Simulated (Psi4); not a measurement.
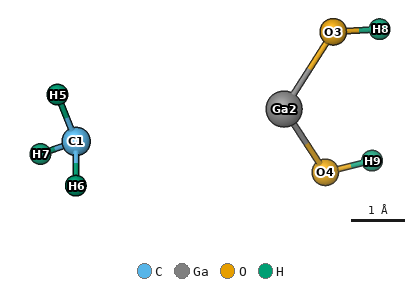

The structure (ball-and-stick view, seen at a tilt; atoms are numbered from 1 in the order of the input). Sticks mark near contacts.

**Single-point calculation, with input and output: CH5GaO2 (part 1 of 2)**

The run: single-point calculation of CH5GaO2. Method and program: PBE0/def2-SVP, UKS, dispersion D4 (Psi4 1.11).

The program's output:
```
Psi4 1.11 release

   => Loading Basis Set <=

    Name: DEF2-SVP
    Role: ORBITAL
    Keyword: BASIS

         ---------------------------------------------------------
                                   SCF
                              UHF Reference
                        1 Threads,   1525 MiB Core
         ---------------------------------------------------------

  ==> Geometry <==

    Molecular point group: c1
    Full point group: C1

    Geometry (in Angstrom), charge = 0, multiplicity = 1:

       Center              X                  Y                   Z               Mass
    ------------   -----------------  -----------------  -----------------  -----------------
         C           -0.000443497187    -0.000378989890    -3.999954627269    12.000000000000
         GA          -0.000443497187    -0.000378989890     0.269445372731    68.925573500000
         O           -0.000443497187    -1.531093591344     1.198810672508    15.994914619570
         O            0.001531631205     1.531638223158     1.197154024162    15.994914619570
         H           -0.138918447580    -1.011335080931    -4.381915672225     1.007825032230
         H            0.947621368232     0.391938300250    -4.372071367408     1.007825032230
         H           -0.798947843209     0.640819666545    -4.375769977060     1.007825032230
         H            0.004116757493    -1.433097172495     2.152498223213     1.007825032230
         H            0.004470290828     1.433462428539     2.150853628422     1.007825032230

  Running in c1 symmetry.

  Rotational constants: A =      0.20476  B =      0.05408  C =      0.04312 [cm^-1]
  Rotational constants: A =   6138.69335  B =   1621.24248  C =   1292.81247 [MHz]
  Nuclear repulsion =  241.431779928433059

  Charge       = 0
  Multiplicity = 1
  Electrons    = 58
  Nalpha       = 29
  Nbeta        = 29

  ==> Algorithm <==

  SCF Algorithm Type is DF.
  DIIS enabled.
  MOM disabled.
  Fractional occupation disabled.
  Guess Type is SAD.
  Energy threshold   = 1.00e-06
  Density threshold  = 1.00e-06
  Integral threshold = 1.00e-12

  ==> Primary Basis <==

  Basis Set: DEF2-SVP
    Blend: DEF2-SVP
    Number of shells: 45
    Number of basis functions: 99
    Number of Cartesian functions: 105
    Spherical Harmonics?: true
    Max angular momentum: 2

   => Loading Basis Set <=

    Name: (DEF2-SVP AUX)
    Role: JKFIT
    Keyword: DF_BASIS_SCF

  ==> Integral Setup <==

  DFHelper Memory: AOs need 0.040 GiB; user supplied 1.118 GiB.
  SCF_SUBTYPE=INCORE selected. In-core MEM_DF algorithm will be used.
  Using in-core AOs.

  ==> MemDFJK: Density-Fitted J/K Matrices <==

    J tasked:                   Yes
    K tasked:                   Yes
    wK tasked:                   No
    Memory [MiB]:              1144
    Algorithm:                 Core
    Schwarz Cutoff:           1E-12
    Mask sparsity (%):      18.4675
    Fitting Condition:        1E-10

   => Auxiliary Basis Set <=

  Basis Set: (DEF2-SVP AUX)
    Blend: DEF2-UNIVERSAL-JKFIT
    Number of shells: 165
    Number of basis functions: 585
    Number of Cartesian functions: 746
    Spherical Harmonics?: true
    Max angular momentum: 5

  Minimum eigenvalue in the overlap matrix is 1.7854353822E-02.
  Reciprocal condition number of the overlap matrix is 3.9937704811E-03.
    Using symmetric orthogonalization.

  ==> Pre-Iterations <==

  SCF Guess: Superposition of Atomic Densities via on-the-fly atomic UHF (no occupation information).

   -------------------------
    Irrep   Nso     Nmo
   -------------------------
     A         99      99
   -------------------------
    Total      99      99
   -------------------------

  ==> Iterations <==

                           Total Energy        Delta E     RMS |[F,P]|

   @DF-UHF iter SAD: -2107.71046873665091   -2.10771e+03   0.00000e+00
  Mixing beta HOMO/LUMO orbitals (29,30)
   @DF-UHF iter   1: -2111.58103727094658   -3.87057e+00   2.29264e-02 DIIS/ADIIS
   @DF-UHF iter   2: -2107.84128621778109    3.73975e+00   4.61278e-02 DIIS/ADIIS
   @DF-UHF iter   3: -2101.32191756327165    6.51937e+00   3.24059e-02 DIIS/ADIIS
   @DF-UHF iter   4: -2109.80343924571253   -8.48152e+00   1.60468e-02 DIIS/ADIIS
   @DF-UHF iter   5: -2112.86291793702640   -3.05948e+00   7.39292e-03 DIIS/ADIIS
   @DF-UHF iter   6: -2113.09735122326720   -2.34433e-01   2.47831e-03 DIIS/ADIIS
   @DF-UHF iter   7: -2113.18963633279100   -9.22851e-02   9.91972e-04 DIIS/ADIIS
   @DF-UHF iter   8: -2113.20150318158585   -1.18668e-02   7.75477e-04 DIIS/ADIIS
   @DF-UHF iter   9: -2113.20334632582535   -1.84314e-03   5.95927e-04 DIIS/ADIIS
   @DF-UHF iter  10: -2113.20575704909879   -2.41072e-03   8.25363e-05 DIIS
   @DF-UHF iter  11: -2113.20589006684622   -1.33018e-04   5.33191e-05 DIIS
   @DF-UHF iter  12: -2113.20602882135290   -1.38755e-04   7.53630e-05 DIIS
   @DF-UHF iter  13: -2113.20583278681033    1.96035e-04   1.24167e-05 DIIS
   @DF-UHF iter  14: -2113.20583392869321   -1.14188e-06   6.43654e-06 DIIS
   @DF-UHF iter  15: -2113.20583499820532   -1.06951e-06   2.94014e-06 DIIS
   @DF-UHF iter  16: -2113.20583519689808   -1.98693e-07   1.39055e-06 DIIS
   @DF-UHF iter  17: -2113.20583522751667   -3.06186e-08   4.26176e-07 DIIS
  Energy and wave function converged.

    Negative totally symmetric eigenvalue detected: -0.243086
    Wavefunction unstable!
    Lowest UHF->UHF stability eigenvalues:
       A -0.243086

    Rotating orbitals by 0.5 * pi / 2 radians along unstable eigenvector.
    Running SCF again with the rotated orbitals.
   @DF-UHF iter  18: -2113.20941235254350   -2.11321e+03   2.16843e-03 DIIS/ADIIS
   @DF-UHF iter  19: -2113.30371747263553   -9.43051e-02   8.23445e-04 DIIS/ADIIS
   @DF-UHF iter  20: -2113.31618780501913   -1.24703e-02   2.87691e-04 DIIS/ADIIS
   @DF-UHF iter  21: -2113.31754583998872   -1.35803e-03   7.01406e-05 DIIS
   @DF-UHF iter  22: -2113.31761199437960   -6.61544e-05   3.09966e-05 DIIS
   @DF-UHF iter  23: -2113.31761726772038   -5.27334e-06   8.02988e-06 DIIS
   @DF-UHF iter  24: -2113.31761830367259   -1.03595e-06   3.46711e-06 DIIS
   @DF-UHF iter  25: -2113.31761849634222   -1.92670e-07   2.00621e-06 DIIS
   @DF-UHF iter  26: -2113.31761855605828   -5.97161e-08   7.73766e-07 DIIS
    Wavefunction stable under totally symmetric rotations.
    Lowest totally symmetric eigenvalue: 0.151773
    Lowest UHF->UHF stability eigenvalues:
       A 0.151773

    Stability analysis over.

  ==> Post-Iterations <==

   @Spin Contamination Metric:   9.952169515E-01
   @S^2 Expected:                0.000000000E+00
   @S^2 Observed:                9.952169515E-01
   @S   Expected:                0.000000000E+00
   @S   Observed:                0.000000000E+00

    Orbital Energies [Eh]
    ---------------------

    Alpha Occupied:

       1A   -378.792117     2A    -48.160442     3A    -42.503433
       4A    -42.500213     5A    -42.499316     6A    -20.527639
       7A    -20.527630     8A    -11.254697     9A     -6.403779
      10A     -4.504167    11A     -4.500094    12A     -4.497422
      13A     -1.288514    14A     -1.287990    15A     -1.214282
      16A     -1.212495    17A     -1.209412    18A     -1.196492
      19A     -1.183251    20A     -0.942320    21A     -0.650678
      22A     -0.633995    23A     -0.565957    24A     -0.562351
      25A     -0.545640    26A     -0.494178    27A     -0.471704
      28A     -0.468690    29A     -0.431780

    Alpha Virtual:

      30A      0.027295    31A      0.111030    32A      0.153733
      33A      0.189058    34A      0.194475    35A      0.254368
      36A      0.264607    37A      0.264806    38A      0.273115
      39A      0.314032    40A      0.437714    41A      0.507466
      42A      0.527310    43A      0.561804    44A      0.596256
      45A      0.598160    46A      0.601239    47A      0.620484
      48A      0.723797    49A      0.754294    50A      0.797073
      51A      0.842421    52A      0.892916    53A      0.910921
      54A      0.912991    55A      0.939916    56A      0.975781
      57A      1.281097    58A      1.296967    59A      1.336691
      60A      1.342935    61A      1.385029    62A      1.391233
      63A      1.412661    64A      1.458469    65A      1.510375
      66A      1.697150    67A      1.716639    68A      1.762161
      69A      1.782865    70A      1.803837    71A      1.922957
      72A      1.937711    73A      1.942585    74A      1.969874
      75A      2.227917    76A      2.235190    77A      2.364527
      78A      2.367772    79A      2.387919    80A      2.403197
      81A      2.433978    82A      2.487198    83A      2.605976
      84A      2.627532    85A      2.731491    86A      2.737498
      87A      3.017429    88A      3.063830    89A      3.068768
      90A      3.250638    91A      3.251907    92A      3.257122
      93A      3.309185    94A      3.367037    95A      3.369123
      96A      3.498660    97A      3.577292    98A      4.133145
      99A      4.157561

    Beta Occupied:

       1A   -378.794836     2A    -48.162545     3A    -42.503398
       4A    -42.501793     5A    -42.500135     6A    -20.531372
       7A    -20.531370     8A    -11.227600     9A     -6.411001
      10A     -4.507232    11A     -4.504447    12A     -4.500029
      13A     -1.297752    14A     -1.296552    15A     -1.215186
      16A     -1.215031    17A     -1.212783    18A     -1.201057
      19A     -1.185873    20A     -0.864042    21A     -0.676960
      22A     -0.650142    23A     -0.551851    24A     -0.546958
      25A     -0.543215    26A     -0.496481    27A     -0.482217
      28A     -0.471961    29A     -0.344011

    Beta Virtual:

      30A      0.072006    31A      0.104778    32A      0.145844
      33A      0.160451    34A      0.195975    35A      0.244233
      36A      0.267693    37A      0.279255    38A      0.279647
      39A      0.288793    40A      0.409425    41A      0.479310
      42A      0.504349    43A      0.530793    44A      0.560212
      45A      0.603198    46A      0.606191    47A      0.609872
      48A      0.720341    49A      0.819118    50A      0.833702
      51A      0.846473    52A      0.921100    53A      0.932562
      54A      0.933784    55A      0.934536    56A      0.964951
      57A      1.276728    58A      1.294298    59A      1.332790
      60A      1.341045    61A      1.402504    62A      1.420512
      63A      1.426772    64A      1.453250    65A      1.504799
      66A      1.690084    67A      1.715105    68A      1.760440
      69A      1.801213    70A      1.839122    71A      1.915552
      72A      1.941429    73A      1.946383    74A      1.961638
      75A      2.262076    76A      2.269456    77A      2.355968
      78A      2.356380    79A      2.371010    80A      2.394988
      81A      2.422457    82A      2.522455    83A      2.603171
      84A      2.623119    85A      2.760944    86A      2.766848
      87A      3.033372    88A      3.058522    89A      3.063793
      90A      3.247492    91A      3.269357    92A      3.275768
      93A      3.304789    94A      3.364642    95A      3.367051
      96A      3.490362    97A      3.570608    98A      4.130038
      99A      4.154125

    Final Occupation by Irrep:
              A
    DOCC [    29 ]
    SOCC [     0 ]
    NA   [    29 ]
    NB   [    29 ]

  @DF-UHF Final Energy: -2113.31761855605828

   => Energetics <=

    Nuclear Repulsion Energy =            241.4317799284330590
    One-Electron Energy =               -3427.5402270996496554
    Two-Electron Energy =                1072.7908286151584889
    Total Energy =                      -2113.3176185560578233

  UHF NO Occupations:
  HONO-2 :   27  A 1.9989173
  HONO-1 :   28  A 1.9984938
  HONO-0 :   29  A 1.1231819
  LUNO+0 :   30  A 0.8768181
  LUNO+1 :   31  A 0.0015062
  LUNO+2 :   32  A 0.0010827
  LUNO+3 :   33  A 0.0010382

Computation Completed

Properties will be evaluated at   0.000000,   0.000000,   0.000000 [a0]

Properties computed using the SCF density matrix

 Multipole Moments:

 ------------------------------------------------------------------------------------
     Multipole            Electronic (a.u.)      Nuclear  (a.u.)        Total (a.u.)
 ------------------------------------------------------------------------------------

 L = 1.  Multiply by 2.5417464519 to convert [e a0] to [Debye]
 Dipole X            :         -0.0145521            0.0201025            0.0055505
 Dipole Y            :         -0.0214889            0.0229083            0.0014195
 Dipole Z            :         10.1839909          -10.0261476            0.1578433
 Magnitude           :                                                    0.1579473

 ------------------------------------------------------------------------------------

	total time  =         10 seconds =       0.17 minutes

   => Loading Basis Set <=

    Name: DEF2-SVP
    Role: ORBITAL
    Keyword: BASIS

   => PBE0-D4(BJ,EEQ)ATM: Empirical Dispersion <=

        a1 =       0.400856
        a2 =       5.029288
       alp =      16.000000
        s6 =       1.000000
        s8 =       1.200655
        s9 =       1.000000
        ga =       3.000000
        gc =       2.000000
        wf =       6.000000

         ---------------------------------------------------------
                                   SCF
                              UKS Reference
                        1 Threads,   1525 MiB Core
         ---------------------------------------------------------

  ==> Geometry <==

    Molecular point group: c1
    Full point group: C1

    Geometry (in Angstrom), charge = 0, multiplicity = 1:
```

The Psi4 run behind this (9 atoms in its input) needed 25 s of wall time on one thread of AMD EPYC 7R43 (Zen 3). Command: `psi4 ch5gao2.in ch5gao2.out -n 1`. The host was shared, so the time is rough.
